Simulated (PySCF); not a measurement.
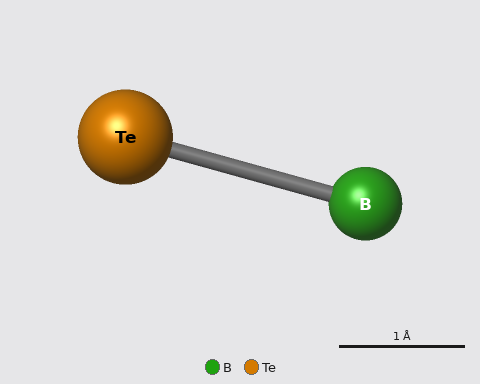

A diatomic species, drawn at its HF/3-21G (ROHF) bond length. State: neutral, doublet. Singly occupied orbitals: σ↑. Program: PySCF 2.14.0; non-relativistic.

Give the equilibrium distance, the harmonic wavenumber and the dissociation energy to ground-configuration atoms with CAM-B3LYP/3-21G (UKS); CCSD(T)/3-21G (ROHF); CCSD/3-21G (ROHF); HF/3-21G (ROHF); LDA/3-21G (UKS); PBE0/3-21G (UKS); SCS-MP2/3-21G (ROHF); r2SCAN/3-21G (UKS); revPBE/3-21G (UKS).

The species is BTe.

```tsv
level	r_e (Å)	ω_e (cm⁻¹)	D_e (eV)
CAM-B3LYP/3-21G (UKS)	1.989	793	3.34
CCSD(T)/3-21G (ROHF)	2.023	758	3.20
CCSD/3-21G (ROHF)	2.012	776	3.01
HF/3-21G (ROHF)	2.000	791	1.62
LDA/3-21G (UKS)	1.995	782	4.83
PBE0/3-21G (UKS)	1.998	787	3.74
SCS-MP2/3-21G (ROHF)	2.004	812	3.01
r2SCAN/3-21G (UKS)	2.007	780	3.98
revPBE/3-21G (UKS)	2.021	750	3.89
```
